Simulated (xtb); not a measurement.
# CH4FNSi: energy and gradient calculation

The run: energy and gradient calculation of CH4FNSi. Method and program: GFN1-xTB (xtb 6.7.1).

The geometry was optimised with GFN2-xTB.

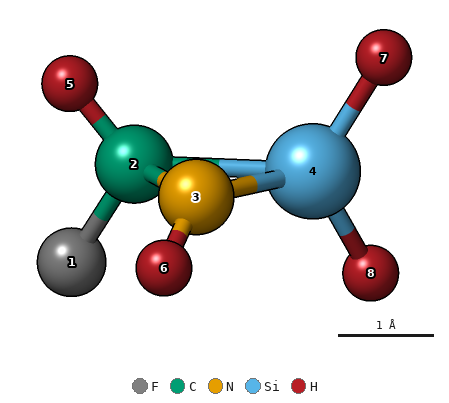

The structure (ball-and-stick view, seen at a tilt; atoms are numbered from 1 in the order of the input). Bond lengths as drawn: C–F 1.38 Å, C–H 1.09 Å, C–N 1.44 Å, C–Si 1.88 Å, H–N 1.01 Å, H–Si 1.45 Å and N–Si 1.72 Å.

Input (geom.xyz):
```
8
start
F     -1.90068000    -0.17369000     0.15496000
C     -0.72398000     0.49740000    -0.11291000
N      0.32344000     0.33623000     0.86624000
Si     0.78777000    -0.53549000    -0.54498000
H     -0.98087000     1.52249000    -0.36640000
H      0.11450000     0.15403000     1.83421000
H      1.92188000     0.09921000    -1.18001000
H      0.55023000    -1.95737000    -0.70691000
```

Run as:
```bash
xtb geom.xyz -c 0 --json --gfn 1 --grad > xtb.out
```

Output:
```
* xtb version 6.7.1
   ID    Z sym.   atoms
    1    9 F      1
    2    6 C      2
    3    7 N      3
    4   14 Si     4
    5    1 H      5-8

           -------------------------------------------------
          |                Calculation Setup                |
           -------------------------------------------------

          program call               : xtb geom.xyz -c 0 --json --gfn 1 --grad
          coordinate file            : geom.xyz
          omp threads                :                     1

           -------------------------------------------------
          |                 G F N 1 - x T B                 |
           -------------------------------------------------

      * Hamiltonian:
        H0-scaling (s, p, d)           1.850000    2.250000    2.000000
        zeta-weighting                 0.000000
      * Dispersion:
        s8                             2.400000
        a1                             0.630000
        a2                             5.000000
        s9                             0.000000
      * Repulsion:
        kExp                           1.500000
        rExp                           1.000000
      * Coulomb:
        alpha                          2.000000
        third order                    atomic
        anisotropic                    false
      * Halogen bond correction:
        rad-scale                      1.300000
        damping                        0.440000

          ...................................................
          :                      SETUP                      :
          :.................................................:
          :  # basis functions                  30          :
          :  # atomic orbitals                  29          :
          :  # shells                           17          :
          :  # electrons                        24          :
          :  # halogen bonds                     0          :
          :  max. iterations                   250          :
          :  Hamiltonian                  GFN1-xTB          :
          :  restarted?                      false          :
          :  GBSA solvation                  false          :
          :  PC potential                    false          :
          :  electronic temp.          300.0000000     K    :
          :  accuracy                    1.0000000          :
          :  -> integral cutoff          0.2500000E+02      :
          :  -> integral neglect         0.1000000E-07      :
          :  -> SCF convergence          0.1000000E-05 Eh   :
          :  -> wf. convergence          0.2000000E-04 e    :
          :  Broyden damping             0.4000000          :
          :  net charge                          0          :
          :  unpaired electrons                  0          :
          ...................................................

 iter      E             dE          RMSdq      gap      omega  full diag
   1    -14.5144835 -0.145145E+02  0.677E+00    4.19       0.0  T
   2    -14.5339828 -0.194993E-01  0.420E+00    4.54       1.0  T
   3    -14.5269844  0.699834E-02  0.959E-01    4.05       1.0  T
   4    -14.5357844 -0.880000E-02  0.270E-01    4.47       1.0  T
   5    -14.5363198 -0.535360E-03  0.382E-02    4.38       1.0  T
   6    -14.5363234 -0.363573E-05  0.125E-02    4.38       2.8  T
   7    -14.5363239 -0.507397E-06  0.153E-03    4.38      23.1  T
   8    -14.5363240 -0.888572E-08  0.161E-04    4.38     219.6  T
   9    -14.5363240 -0.318749E-10  0.636E-05    4.38     556.3  T

   *** convergence criteria satisfied after 9 iterations ***

         #    Occupation            Energy/Eh            Energy/eV
      -------------------------------------------------------------
         1        2.0000           -0.8211939             -22.3458
       ...           ...                  ...                  ...
         6        2.0000           -0.5553899             -15.1129
         7        2.0000           -0.5324285             -14.4881
         8        2.0000           -0.5000104             -13.6060
         9        2.0000           -0.4883880             -13.2897
        10        2.0000           -0.4640906             -12.6285
        11        2.0000           -0.4409297             -11.9983
        12        2.0000           -0.3912463             -10.6464 (HOMO)
        13                         -0.2301044              -6.2615 (LUMO)
        14                         -0.1945623              -5.2943
        15                         -0.1660394              -4.5182
        16                         -0.1386812              -3.7737
        17                         -0.0887218              -2.4142
       ...                                ...                  ...
        29                          1.4309411              38.9379
      -------------------------------------------------------------
                  HL-Gap            0.1611419 Eh            4.3849 eV
             Fermi-level           -0.3106754 Eh           -8.4539 eV

 SCC (total)                   0 d,  0 h,  0 min,  0.007 sec
 SCC setup                      ...        0 min,  0.000 sec (  1.177%)
 Dispersion                     ...        0 min,  0.000 sec (  0.451%)
 classical contributions        ...        0 min,  0.000 sec (  0.101%)
 integral evaluation            ...        0 min,  0.002 sec ( 23.398%)
 iterations                     ...        0 min,  0.002 sec ( 30.389%)
 molecular gradient             ...        0 min,  0.003 sec ( 42.029%)
 printout                       ...        0 min,  0.000 sec (  2.271%)

         :::::::::::::::::::::::::::::::::::::::::::::::::::::
         ::                     SUMMARY                     ::
         :::::::::::::::::::::::::::::::::::::::::::::::::::::
         :: total energy             -14.436958042467 Eh    ::
         :: gradient norm              0.056111074019 Eh/a0 ::
         :: HOMO-LUMO gap              4.384893112242 eV    ::
         ::.................................................::
         :: SCC energy               -14.536323952462 Eh    ::
         :: -> electrostatic           0.037432289220 Eh    ::
         :: repulsion energy           0.101377654817 Eh    ::
         :: dispersion energy         -0.002011744822 Eh    ::
         :: halogen bond corr.         0.000000000000 Eh    ::
         :: add. restraining           0.000000000000 Eh    ::
         :: total charge               0.000000000000 e     ::
         :::::::::::::::::::::::::::::::::::::::::::::::::::::

           -------------------------------------------------
          |                Property Printout                |
           -------------------------------------------------

    * Orbital Energies and Occupations

         #    Occupation            Energy/Eh            Energy/eV
      -------------------------------------------------------------
         1        2.0000           -0.8211939             -22.3458
         2        2.0000           -0.7534082             -20.5013
         3        2.0000           -0.6309776             -17.1698
         4        2.0000           -0.6095090             -16.5856
         5        2.0000           -0.5616628             -15.2836
         6        2.0000           -0.5553899             -15.1129
         7        2.0000           -0.5324285             -14.4881
         8        2.0000           -0.5000104             -13.6060
         9        2.0000           -0.4883880             -13.2897
        10        2.0000           -0.4640906             -12.6285
        11        2.0000           -0.4409297             -11.9983
        12        2.0000           -0.3912463             -10.6464 (HOMO)
        13                         -0.2301044              -6.2615 (LUMO)
        14                         -0.1945623              -5.2943
        15                         -0.1660394              -4.5182
        16                         -0.1386812              -3.7737
        17                         -0.0887218              -2.4142
        18                         -0.0799316              -2.1750
        19                         -0.0759859              -2.0677
        20                         -0.0527988              -1.4367
        21                         -0.0271884              -0.7398
        22                          0.0454433               1.2366
        23                          0.0926128               2.5201
       ...                                ...                  ...
        29                          1.4309411              38.9379
      -------------------------------------------------------------
                  HL-Gap            0.1611419 Eh            4.3849 eV
             Fermi-level           -0.3106754 Eh           -8.4539 eV

  Mulliken/CM5 charges         n(s)   n(p)   n(d)
     1     -0.30332 -0.32207   1.834  5.469  0.000
     2      0.24407  0.30132   1.004  2.752  0.000
     3     -0.43382 -0.73520   1.451  3.982  0.000
     4      0.31724  0.13630   1.249  1.774  0.660
     5      0.01838  0.08595   0.982  0.000  0.000
     6      0.22848  0.42338   0.772  0.000  0.000
     7     -0.03995  0.05165   1.040  0.000  0.000
     8     -0.03108  0.05867   1.031  0.000  0.000

Wiberg/Mayer (AO) data.
largest (>0.10) Wiberg bond orders for each atom

 ---------------------------------------------------------------------------
     #   Z sym  total        # sym  WBO       # sym  WBO       # sym  WBO
 ---------------------------------------------------------------------------
     1   9      1.003 --     2      0.864
     2   6      3.763 --     4      0.969     5      0.958     3      0.918
                             1      0.864
     3   7      3.247 --     4      1.337     2      0.918     6      0.904
     4  14      4.267 --     3      1.337     2      0.969     7      0.922
                             8      0.919
     5   1      1.024 --     2      0.958
     6   1      0.951 --     3      0.904
     7   1      0.996 --     4      0.922
     8   1      0.996 --     4      0.919
 ---------------------------------------------------------------------------

Topologies differ in total number of bonds
Writing topology from bond orders to xtbtopo.mol

 dipole moment from electron density (au)
     X       Y       Z
   0.8900  -0.2887  -0.0781  total (Debye):    2.386

           -------------------------------------------------
          | TOTAL ENERGY              -14.436958042467 Eh   |
          | GRADIENT NORM               0.056111074019 Eh/α |
          | HOMO-LUMO GAP               4.384893112242 eV   |
           -------------------------------------------------

------------------------------------------------------------------------
------------------------------------------------------------------------
 total:
 *  cpu-time:     0 d,  0 h,  0 min,  0.015 sec
 * ratio c/w:     1.000 speedup
 SCF:
 *  cpu-time:     0 d,  0 h,  0 min,  0.007 sec
 * ratio c/w:     1.000 speedup
```

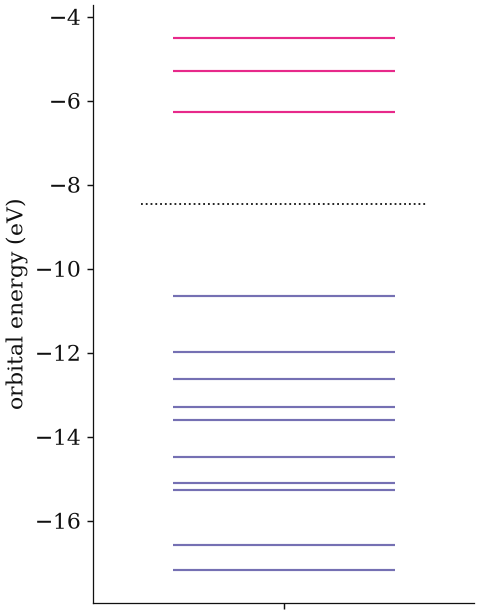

Orbital energies near the frontier; the dotted line parts filled from empty levels, and levels within 0.02 eV of each other stand side by side. Highest filled −10.65 eV, lowest empty −6.26 eV, 4.39 eV apart.

Results in brief:

- outcome: converged
- electrons treated: 24
- total energy: −14.436958 hartree
- dispersion energy: −0.002012 hartree
- basis functions: 30
- largest force: 1.901 eV/Å
- HOMO: −10.65 eV
- LUMO: −6.26 eV
- dipole moment: 2.39 D
- hardware: 1 thread of Arm Neoverse N1, 16 GiB of memory available, shared host
- peak memory: 0.075 GiB
